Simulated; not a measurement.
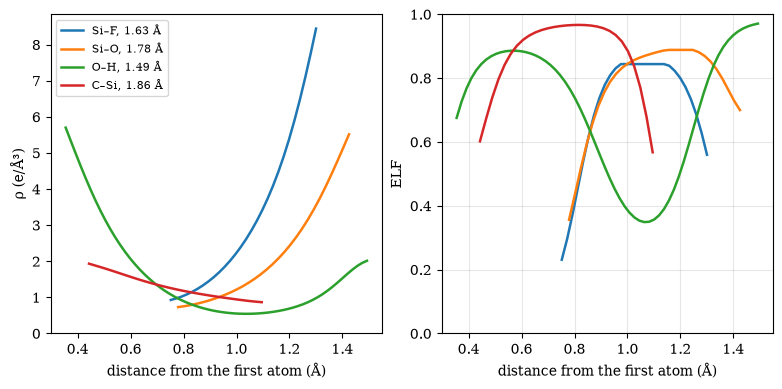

CH4F2OSi···H3Si···H3O. Total electron density and electron localisation function along straight lines between neighbouring atoms. The curves leave out the atomic cores.

A transition-state structure; geometry: PBE0-D4/def2-TZVP.

Theory: RKS PBE0-D4/def2-TZVPP.

```xyz
17

Si   -0.4291    0.5842    0.0554
Si    1.5842   -0.3854   -1.2104
F    -1.9487    0.2826   -0.4369
F    -0.0752    1.6700   -1.1357
C    -0.3026    1.7921    1.4696
H    -0.7835   -1.9327    0.1070
O    -0.3229   -0.8816    1.0619
H    -0.0869   -1.2976   -1.1267
O    -0.8250   -2.2131   -0.8929
H     2.2330   -1.7187   -1.0344
H     2.3060    0.5345   -0.2805
H     1.7775    0.0845   -2.6030
H    -0.8772    1.4834    2.3470
H    -0.6464    2.7782    1.1553
H     0.7423    1.8902    1.7778
H    -0.6545   -0.7558    1.9551
H    -1.6911   -1.9152   -1.2084
```

> What can be read from the curves?

Si–F (1.63 Å): the density is about 1.1 e/Å³ at the midpoint; the ELF peaks at about 0.85 in the valence shell of F, 0.7 Å from its nucleus, and is about 0.45 at the midpoint.
Si–O (1.78 Å): the density is about 0.9 e/Å³ at the midpoint; the ELF peaks at about 0.90 between the atoms (a polar covalent bond).
O7···H6 (1.49 Å): the density falls to about 0.55 e/Å³ on the way; the ELF dips to about 0.35 between them; a closed-shell contact with the geometry of a hydrogen bond.
C–Si (1.86 Å): ρ is about 1 e/Å³ halfway; the ELF peaks at about 0.95 between the atoms; a covalent bond.

Timing: the PBE0-D4/def2-TZVPP run behind this (17 atoms in its input) took 8 s (wall time) on one NVIDIA H100 GPU, with 4 threads of AMD EPYC 7R13. Launch command: `dft run in.yaml --threads 4 --pin off --events-out ev --progress --plain --max-ram 46080MiB --backend cuda --devices 0, --max-vram 37GiB`. The host and GPU were shared, so the time is rough. The program was a development build.
